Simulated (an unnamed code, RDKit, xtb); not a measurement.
**C7H5NS: ranking a sample of isomers**

Which of a sample of isomers of C7H5NS is the most stable in the gas at 298.15 K, and what are its properties? The sample is small against all isomers, and the most stable one of this formula need not be in it.

Plan: many cheap relaxations first (GFN2-xTB), then density-functional screening, relaxation at PBE0-D3(BJ)/def2-SVP, vibrations (at GFN2-xTB) and a final energy. The numbers are computed, not measured.

## Step 1: Candidates

Isomers were taken from a list of plausible structures; this is a sample, not all of them. That gives 14 candidates.

```csv
label,SMILES,spin
c016,N#Cc1ccc(S)cc1,singlet
c064,C#C[C@@H]1CSC=C1C#N,singlet
c104,CC#CC(=S)/C=C\C#N,singlet
c246,C#Cc1cc(C=C)ns1,singlet
c256,C#Cc1csc(C=C)n1,singlet
c368,N#C/C=C1\CCC1=C=S,singlet
c498,N#CCC1=CC=CC1=S,singlet
c558,C=C(C#N)c1cccs1,singlet
c617,C=Cc1csc(C#N)c1,singlet
c621,C#CC(=C)c1ccsn1,singlet
c755,N#C/C=C/c1cccs1,singlet
c763,C#C[C@H](C#N)C(C)=C=S,singlet
c822,C#Cc1ccc(C=N)s1,singlet
c902,C#CCS[C@H](C#C)C#N,singlet
```

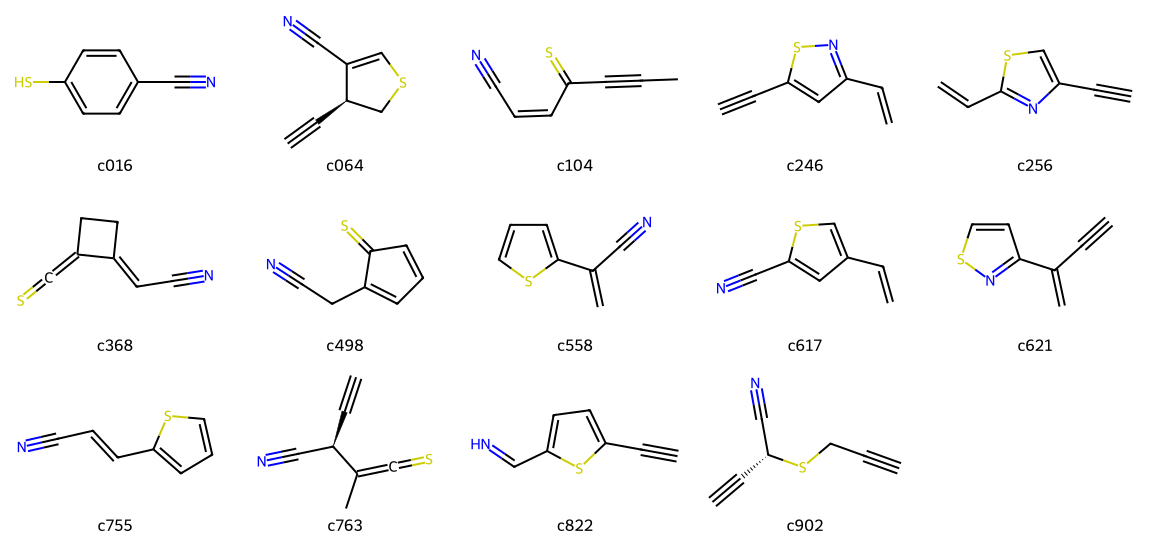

Structural formulas of the candidates.

Candidates are built by distance geometry, with a force field where one applies, in up to four conformers (letters a to d).

## Step 2: Cheap relaxation of all starts

All 27 starts are relaxed the same way. One of them, c755b (taken from a list of plausible isomers, embedded by distance geometry and MMFF94), in full:

File start.xyz:

```xyz
14
c755b
C      1.594414    -1.907554     0.964030
C      0.244384    -1.493427     0.699192
C     -0.223315    -0.376782     1.140403
C     -1.565067     0.086975     0.947447
C     -2.146748     1.245705     1.418669
C     -3.519692     1.456502     1.047985
C     -3.998635     0.434822     0.261748
N      2.687243    -2.208341     1.168305
S     -2.749779    -0.702186     0.010853
H     -0.369314    -2.149573     0.070283
H      0.402549     0.229579     1.782545
H     -1.564965     1.992632     2.023143
H     -4.099977     2.330941     1.290099
H     -4.913139     0.305075    -0.226144
```

Command:

```
xtb start.xyz --gfn 2 --opt
```

Output, cut to the lines that bear on the results:

```text
* xtb version 6.7.1
[...]
          :  # basis functions                  47          :
[...]
          :  # electrons                        44          :
[...]
          :  Hamiltonian                  GFN2-xTB          :
[...]
          :  net charge                          0          :
          :  unpaired electrons                  0          :
[...]
   *** convergence criteria satisfied after 13 iterations ***
[...]
   *** GEOMETRY OPTIMIZATION CONVERGED AFTER 8 ITERATIONS ***
[...]
   *** convergence criteria satisfied after 3 iterations ***
[...]
         ::                     SUMMARY                     ::
         :::::::::::::::::::::::::::::::::::::::::::::::::::::
         :: total energy             -23.623810060415 Eh    ::
         :: gradient norm              0.000907945387 Eh/a0 ::
         :: HOMO-LUMO gap              2.617188330904 eV    ::
         ::.................................................::
         :: SCC energy               -24.053290215957 Eh    ::
         :: -> isotropic ES            0.009436807829 Eh    ::
         :: -> anisotropic ES          0.001676920174 Eh    ::
         :: -> anisotropic XC          0.026943623467 Eh    ::
         :: -> dispersion             -0.012342213203 Eh    ::
         :: repulsion energy           0.429480155542 Eh    ::
         :: add. restraining           0.000000000000 Eh    ::
         :: total charge               0.000000000000 e     ::
         :::::::::::::::::::::::::::::::::::::::::::::::::::::
[...]
        22        2.0000           -0.3965763             -10.7914 (HOMO)
        23                         -0.3003964              -8.1742 (LUMO)
[...]
     #   Z          covCN         q      C6AA      α(0)
     1   6          1.906     0.114    28.285     8.589
     2   6          2.894    -0.034    28.851     8.807
     3   6          2.932    -0.016    28.419     8.743
     4   6          2.991     0.022    27.510     8.604
     5   6          3.111    -0.044    28.936     8.812
     6   6          3.106    -0.041    28.877     8.805
     7   6          2.942    -0.016    28.407     8.741
     8   7          0.911    -0.238    26.227     7.407
     9  16          2.319    -0.007   141.329    20.009
    10   1          0.925     0.067     2.123     2.278
    11   1          0.925     0.055     2.255     2.348
    12   1          0.926     0.045     2.387     2.416
    13   1          0.926     0.044     2.399     2.422
    14   1          0.926     0.050     2.319     2.381
[...]
molecular dipole:
                 x           y           z       tot (Debye)
 q only:       -1.268       0.629      -0.103
   full:       -1.797       1.028      -0.065       5.265
molecular quadrupole (traceless):
[...]
          | TOTAL ENERGY              -23.623810060415 Eh   |
          | GRADIENT NORM               0.000907945387 Eh/α |
          | HOMO-LUMO GAP               2.617188330904 eV   |
           -------------------------------------------------
[...]
```

## Step 3: The minima found

27 of the 27 relaxations converged. 27 distinct structures remain, the lowest 22 here:

```
label  start           SMILES after     spin  energy (kcal/mol)
c016a  drawn         N#Cc1ccc(S)cc1  singlet                0.0
c755b  drawn        N#C/C=C/c1cccs1  singlet               16.7
c755a  drawn        N#C/C=C/c1cccs1  singlet               17.6
c558b  drawn        C=C(C#N)c1cccs1  singlet               19.8
c617a  drawn        C=Cc1csc(C#N)c1  singlet               20.3
c617b  drawn        C=Cc1csc(C#N)c1  singlet               20.6
c558a  drawn        C=C(C#N)c1cccs1  singlet               21.5
c498a  drawn        N#CCC1=CC=CC1=S  singlet               32.5
c498b  drawn        N#CCC1=CC=CC1=S  singlet               32.6
c256b  drawn        C#Cc1csc(C=C)n1  singlet               32.8
c256a  drawn        C#Cc1csc(C=C)n1  singlet               33.3
c246b  drawn        C#Cc1cc(C=C)ns1  singlet               35.4
c246a  drawn        C#Cc1cc(C=C)ns1  singlet               35.5
c621a  drawn        C#CC(=C)c1ccsn1  singlet               36.2
c621b  drawn        C#CC(=C)c1ccsn1  singlet               37.7
c822a  drawn        C#Cc1ccc(C=N)s1  singlet               39.8
c368a  drawn      N#C/C=C1\CCC1=C=S  singlet               43.5
c064a  drawn    C#C[C@@H]1CSC=C1C#N  singlet               47.4
c064b  drawn    C#C[C@@H]1CSC=C1C#N  singlet               47.6
c104a  drawn      CC#CC(=S)/C=C\C#N  singlet               57.0
c104b  drawn      CC#CC(=S)/C=C\C#N  singlet               60.0
c763a  drawn  C#C[C@H](C#N)C(C)=C=S  singlet               72.7
```

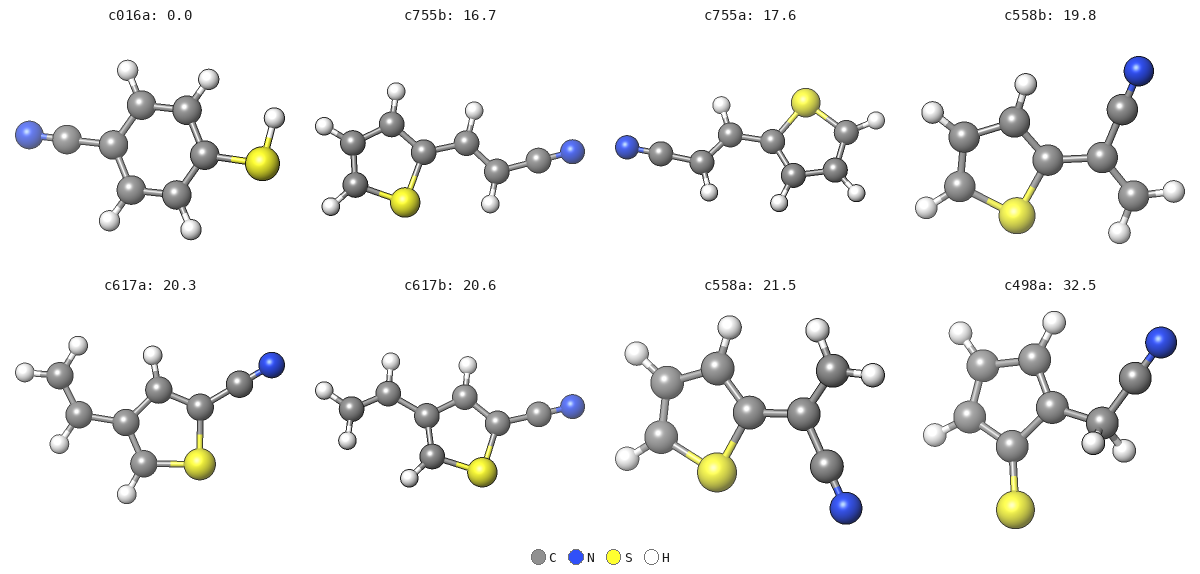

The 8 lowest minima that did not fall apart, with their GFN2-xTB energies in kcal/mol.

## Step 4: Screening with a density functional

A choice of the minima (the low ones first, few conformers of a pattern, up to a cap) and the lowest that fell apart get a single point at r2SCAN-D4/def2-SVP on the tight-binding geometry, and one at HF/STO-3G for comparison. The lowest singlets are also tried as triplets at the same geometry (label ending in t). The first, c016a:

File input.yaml:

```yaml
crystal:
  periodic: [false, false, false]
  atoms:
    - symbol: C
      position_ang: [-0.690159, -1.060290, -0.735370]
    - symbol: C
      position_ang: [-0.633845, 0.287265, -0.315909]
    - symbol: C
      position_ang: [-0.437023, 0.587926, 1.032907]
    - symbol: C
      position_ang: [-0.383046, 1.901972, 1.447211]
    - symbol: C
      position_ang: [-0.524620, 2.928442, 0.518527]
    - symbol: C
      position_ang: [-0.720259, 2.631288, -0.828493]
    - symbol: C
      position_ang: [-0.775101, 1.319779, -1.246025]
    - symbol: "N"
      position_ang: [-0.735509, -2.155762, -1.070758]
    - symbol: S
      position_ang: [-0.464576, 4.622900, 0.994541]
    - symbol: H
      position_ang: [-0.327174, -0.212991, 1.748791]
    - symbol: H
      position_ang: [-0.230825, 2.130874, 2.492116]
    - symbol: H
      position_ang: [-0.280992, 4.401813, 2.296346]
    - symbol: H
      position_ang: [-0.828886, 3.437259, -1.538041]
    - symbol: H
      position_ang: [-0.926461, 1.084046, -2.288640]
basis:
  gaussian: {orbitals: def2-SVP}
hamiltonian: {xc: {name: r2SCAN}, dispersion: d4}
scf: {lower_state_search: off}
```

Command:

```
dft run input.yaml --threads 4 --pin off --max-ram 7830MiB --events-out events.jsonl --progress --plain --runs-dir runs
```

Output, cut to the lines that bear on the results:

```text
Warning: RAYON_NUM_THREADS=4 ignored (pool sized by the plan → 4); use --threads N
Functional definition: r2SCAN
  name "r2SCAN"
[...]
1773 factors; their error is unknown
[...]
mean field -19649.40214271 eV, -722.1022099013 hartree, gradient 8.9e-6 eV, S^2 0.000000; 0 other end points of the search recorded, 0 dependent functions left out
reference -19649.40215231 eV, -722.1022102544 hartree; 35, 35 occupied and 120, 120 virtual orbitals, 1773 factors
Total energy: -19649.52236164 eV, -722.1066278656 hartree
Checks for a lower state left out: stability, starts, cluster_reference, orbital_swaps, neighbouring_geometries, increment
```

Wall time 2.4 s (4 threads of Arm Neoverse V1, shared host); peak memory 0.21 GiB.

Relative energies in kcal/mol, each column from its lowest structure that stays in one piece:

```
 label           SMILES     spin  GFN2-xTB  HF/STO-3G  r2SCAN-D4/def2-SVP
 c016a   N#Cc1ccc(S)cc1  singlet       0.0        0.0                 0.0
 c755b  N#C/C=C/c1cccs1  singlet      16.7       23.1                17.1
 c755a  N#C/C=C/c1cccs1  singlet      17.6       24.2                18.4
 c558b  C=C(C#N)c1cccs1  singlet      19.8       25.6                21.5
 c617a  C=Cc1csc(C#N)c1  singlet      20.3       24.0                21.6
 c617b  C=Cc1csc(C#N)c1  singlet      20.6       24.2                22.6
 c558a  C=C(C#N)c1cccs1  singlet      21.5       26.9                23.2
c755bt  N#C/C=C/c1cccs1  triplet         –          –                71.7
c016at   N#Cc1ccc(S)cc1  triplet         –          –                77.1
```

## Step 5: Refinement at PBE0-D3(BJ)/def2-SVP

3 candidates are relaxed at PBE0-D3(BJ)/def2-SVP (chosen among the lowest in one piece, one conformer a pattern). The first, c016a:

File input.yaml:

```yaml
crystal:
  periodic: [false, false, false]
  atoms:
    - {symbol: C, position_ang: [-0.690159, -1.060290, -0.735370]}
    - {symbol: C, position_ang: [-0.633845, 0.287265, -0.315909]}
    - {symbol: C, position_ang: [-0.437023, 0.587926, 1.032907]}
    - {symbol: C, position_ang: [-0.383046, 1.901972, 1.447211]}
    - {symbol: C, position_ang: [-0.524620, 2.928442, 0.518527]}
    - {symbol: C, position_ang: [-0.720259, 2.631288, -0.828493]}
    - {symbol: C, position_ang: [-0.775101, 1.319779, -1.246025]}
    - {symbol: N, position_ang: [-0.735509, -2.155762, -1.070758]}
    - {symbol: S, position_ang: [-0.464576, 4.622900, 0.994541]}
    - {symbol: H, position_ang: [-0.327174, -0.212991, 1.748791]}
    - {symbol: H, position_ang: [-0.230825, 2.130874, 2.492116]}
    - {symbol: H, position_ang: [-0.280992, 4.401813, 2.296346]}
    - {symbol: H, position_ang: [-0.828886, 3.437259, -1.538041]}
    - {symbol: H, position_ang: [-0.926461, 1.084046, -2.288640]}
basis:
  gaussian:
    orbitals: def2-SVP
total_charge: 0
hamiltonian:
  xc: pbe0
  dispersion: d3bj
scf:
  lower_state_search: off
relax:
  f_tol: 0.006
```

Command:

```
dft run input.yaml --threads 4 --pin off --max-ram 7830MiB --events-out events.jsonl --progress --plain --runs-dir runs
```

Output, cut to the lines that bear on the results:

```text
Warning: RAYON_NUM_THREADS=4 ignored (pool sized by the plan → 4); use --threads N
[...]
Functional definition: PBE0
  name "PBE0"
[...]
1779 factors; integrals over basis functions are off by at most 3.9e-4 eV
[...]
mean field -19641.13746032 eV, -721.7984884255 hartree, gradient 5.0e-6 eV, S^2 0.000000; 0 other end points of the search recorded, 0 dependent functions left out
[...]
reference -19641.13748670 eV, -721.7984893952 hartree; 35, 35 occupied and 120, 120 virtual orbitals, 1779 factors
relax step   1: F+E_penalty+E_count = -19641.54232599 eV  Δ(F+E_penalty+E_count) = +0.000e0 eV  max|allowed force component| = 1.681e0 eV/Å  Δτ_max = 0.0000 Å  (18 SCF iters, accepted)
[...]
relax step   4: F+E_penalty+E_count = -19641.59113890 eV  Δ(F+E_penalty+E_count) = -1.570e-4 eV  max|allowed force component| = 1.250e-2 eV/Å  Δτ_max = 0.0055 Å  (16 SCF iters, accepted)
[...]
Atom 5 at    -0.720606     2.639404    -0.822800 Å, force    -0.000395    -0.000933    -0.001866 eV/Å
Atom 6 at    -0.775197     1.319580    -1.243285 Å, force    -0.000283     0.001236    -0.001785 eV/Å
Atom 7 at    -0.735945    -2.192613    -1.099841 Å, force    -0.000028     0.000380    -0.000458 eV/Å
Atom 8 at    -0.466934     4.644493     0.983438 Å, force     0.000220    -0.002044     0.001181 eV/Å
Atom 9 at    -0.327343    -0.227273     1.762643 Å, force     0.000156    -0.000068     0.000823 eV/Å
Atom 10 at    -0.229402     2.122579     2.515546 Å, force    -0.000046    -0.001606     0.000166 eV/Å
Atom 11 at    -0.273307     4.450360     2.304129 Å, force     0.000106     0.001673     0.000296 eV/Å
Atom 12 at    -0.831714     3.444383    -1.552922 Å, force     0.000273     0.000567     0.001466 eV/Å
Atom 13 at    -0.928460     1.088441    -2.298900 Å, force     0.000238    -0.001090     0.001178 eV/Å
Dipole moment:     0.061738     0.798373     0.451066 e Å
Checks for a lower state left out: stability, starts, cluster_reference, orbital_swaps, neighbouring_geometries, increment
```

Wall time 15 s (4 threads of Arm Neoverse V1, shared host); peak memory 0.44 GiB.

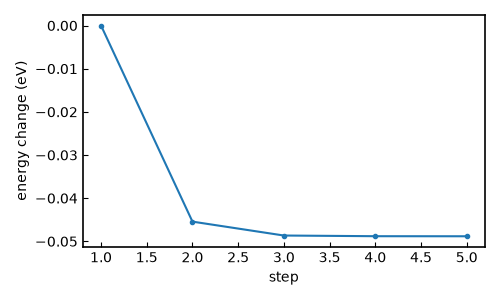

Energy along the run, all evaluated steps.

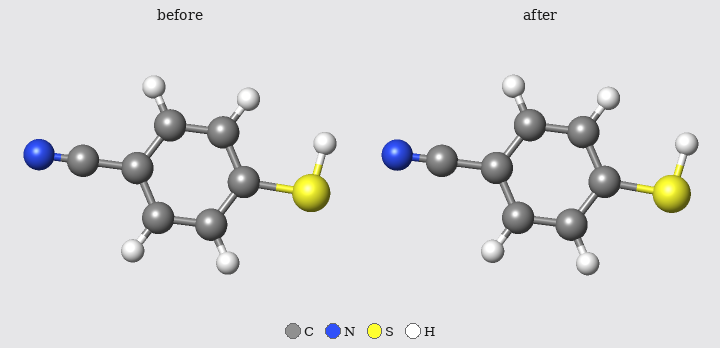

Before and after, at one scale.

After the run. Bond lengths: C1–C2 1.430 Å, C2–C3 1.403 Å, C3–C4 1.387 Å, C4–C5 1.402 Å, C5–C6 1.403 Å, C2–C7 1.404 Å, C6–C7 1.386 Å, C1–N8 1.160 Å, C5–S9 1.758 Å, C3–H10 1.091 Å, C4–H11 1.092 Å, S9–H12 1.349 Å, C6–H13 1.092 Å, C7–H14 1.091 Å. Some angles: C1–C2–C3 120.4°, C1–C2–C7 120.4°, C3–C2–C7 119.2°, C2–C1–N8 180.0°, C2–C3–C4 120.4°, C3–C4–C5 120.4°, C4–C5–C6 119.2°, C4–C5–S9 123.2°, C6–C5–S9 117.6°, C5–C6–C7 120.4°.

## Step 6: Ranking at PBE0-D3(BJ)/def2-SVP

```
label     spin  r2SCAN-D4/def2-SVP (kcal/mol)  PBE0-D3(BJ)/def2-SVP, relaxed (kcal/mol)  time
c016a  singlet                            0.0                                       0.0  15 s
c755b  singlet                           17.1                                      18.2  17 s
c558b  singlet                           21.5                                      22.0  26 s
```

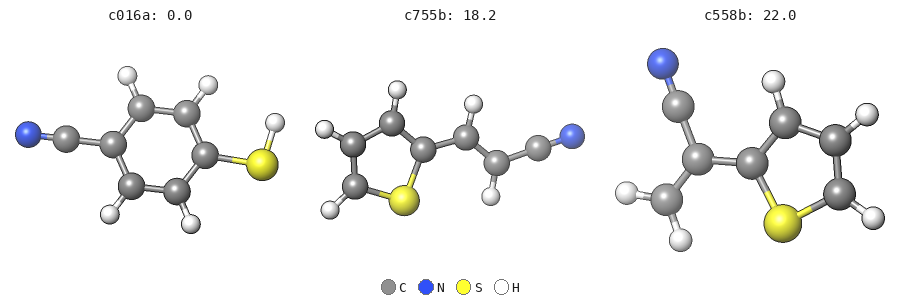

The relaxed structures, with energies at PBE0-D3(BJ)/def2-SVP in kcal/mol.

## Step 7: Vibrations and thermal terms

The lowest few in one piece go on as finalists. In this search the thermal terms come from GFN2-xTB at its own nearest minimum. The first, c016a:

File start.xyz:

```xyz
14
c016a
C     -0.690445    -1.087770    -0.749746
C     -0.634263     0.274282    -0.317346
C     -0.437705     0.580632     1.037135
C     -0.383180     1.901961     1.456911
C     -0.523976     2.946061     0.532241
C     -0.720606     2.639404    -0.822800
C     -0.775197     1.319580    -1.243285
N     -0.735945    -2.192613    -1.099841
S     -0.466934     4.644493     0.983438
H     -0.327343    -0.227273     1.762643
H     -0.229402     2.122579     2.515546
H     -0.273307     4.450360     2.304129
H     -0.831714     3.444383    -1.552922
H     -0.928460     1.088441    -2.298900
```

Command:

```
xtb start.xyz --gfn 2 --ohess tight
```

Output, cut to the lines that bear on the results:

```text
* xtb version 6.7.1
[...]
          :  # basis functions                  47          :
[...]
          :  # electrons                        44          :
[...]
          :  Hamiltonian                  GFN2-xTB          :
[...]
          :  net charge                          0          :
          :  unpaired electrons                  0          :
[...]
   *** convergence criteria satisfied after 13 iterations ***
[...]
   *** GEOMETRY OPTIMIZATION CONVERGED AFTER 9 ITERATIONS ***
[...]
   *** convergence criteria satisfied after 3 iterations ***
[...]
         ::                     SUMMARY                     ::
         :::::::::::::::::::::::::::::::::::::::::::::::::::::
         :: total energy             -23.650436888180 Eh    ::
         :: gradient norm              0.000039918082 Eh/a0 ::
         :: HOMO-LUMO gap              3.026346590458 eV    ::
         ::.................................................::
         :: SCC energy               -24.076242749429 Eh    ::
         :: -> isotropic ES            0.011564206528 Eh    ::
         :: -> anisotropic ES          0.002413733415 Eh    ::
         :: -> anisotropic XC          0.027089520273 Eh    ::
         :: -> dispersion             -0.012949800711 Eh    ::
         :: repulsion energy           0.425805861250 Eh    ::
         :: add. restraining           0.000000000000 Eh    ::
         :: total charge              -0.000000000000 e     ::
         :::::::::::::::::::::::::::::::::::::::::::::::::::::
[...]
        22        2.0000           -0.3920484             -10.6682 (HOMO)
        23                         -0.2808322              -7.6418 (LUMO)
[...]
molecular dipole:
                 x           y           z       tot (Debye)
 q only:        0.090       0.875       0.650
   full:        0.122       1.139       0.875       3.664
molecular quadrupole (traceless):
[...]
          | TOTAL ENERGY              -23.650436888179 Eh   |
          | TOTAL ENTHALPY            -23.546687392743 Eh   |
          | TOTAL FREE ENERGY         -23.589015941937 Eh   |
          | GRADIENT NORM               0.000039905612 Eh/α |
[...]
```

## Step 8: Zero-point energy and free-energy terms

As xtb prints them, at 298.15 K, with its own treatment of low modes:

| label | SMILES | spin | lowest mode (cm⁻¹) | zero-point (kcal/mol) | G − E (kcal/mol) |
| --- | --- | --- | --- | --- | --- |
| c016a | N#Cc1ccc(S)cc1 | singlet | 79 | 59.4 | 38.5 |
| c755b | N#C/C=C/c1cccs1 | singlet | 80 | 60.1 | 38.9 |
| c558b | C=C(C#N)c1cccs1 | singlet | 45 | 60.0 | 39.0 |

## Step 9: The final energy

Single points at CCSD(T)/def2-SVP + MP2/def2-TZVPP - MP2/def2-SVP on the refined geometries decide the order.

c016a, CCSD(T)/def2-SVP:

File input.yaml:

```yaml
crystal:
  periodic: [false, false, false]
  atoms:
    - {symbol: C, position_ang: [-0.690445, -1.087770, -0.749746]}
    - {symbol: C, position_ang: [-0.634263, 0.274282, -0.317346]}
    - {symbol: C, position_ang: [-0.437705, 0.580632, 1.037135]}
    - {symbol: C, position_ang: [-0.383180, 1.901961, 1.456911]}
    - {symbol: C, position_ang: [-0.523976, 2.946061, 0.532241]}
    - {symbol: C, position_ang: [-0.720606, 2.639404, -0.822800]}
    - {symbol: C, position_ang: [-0.775197, 1.319580, -1.243285]}
    - {symbol: "N", position_ang: [-0.735945, -2.192613, -1.099841]}
    - {symbol: S, position_ang: [-0.466934, 4.644493, 0.983438]}
    - {symbol: H, position_ang: [-0.327343, -0.227273, 1.762643]}
    - {symbol: H, position_ang: [-0.229402, 2.122579, 2.515546]}
    - {symbol: H, position_ang: [-0.273307, 4.450360, 2.304129]}
    - {symbol: H, position_ang: [-0.831714, 3.444383, -1.552922]}
    - {symbol: H, position_ang: [-0.928460, 1.088441, -2.298900]}
basis:
  gaussian:
    orbitals: def2-SVP
correlation:
  method: ccsd_t
  frozen_orbitals: {S: 5, "N": 1, H: 0, C: 1}
```

Command:

```
dft run input.yaml --threads 4 --pin off --max-ram 7830MiB --events-out events.jsonl --progress --plain --runs-dir runs
```

Output, cut to the lines that bear on the results:

```text
Warning: RAYON_NUM_THREADS=4 ignored (pool sized by the plan → 4); use --threads N
Functional definition: HF
  name "HF"
[...]
1580 factors; integrals over basis functions are off by at most 1.4e-3 eV
[...]
mean field -19581.09014957 eV, -719.5917904570 hartree, gradient 3.0e-6 eV, S^2 0.000000; 0 other end points of the search recorded, 0 dependent functions left out; unrestricted orbitals would lower it
13 core orbitals not correlated: weight in the atoms' cores, before any rotation towards them, 1.000 or more for the frozen orbitals, at most 0.000 for the correlated occupied ones
reference -19581.09014957 eV, -719.5917904570 hartree; 22, 22 occupied and 120, 120 virtual orbitals, 1580 factors
second order -32.18477932 eV of doubles, -0.00000000 eV of singles
cycle   1  -32.10540702 eV  change    7.9e-2 eV  update   1.5e-1
[...]
cycle  10  -33.36068072 eV  change    3.5e-5 eV  update   2.4e-5
perturbative correction -1.53115199 eV, -0.0562687979 hartree
Total energy: -19615.98198228 eV, -720.8740416585 hartree
```

Run time: 48 s. Hardware: 4 threads of Arm Neoverse V1, shared host; peak memory 1.5 GiB.

[end of part 1 of 2]
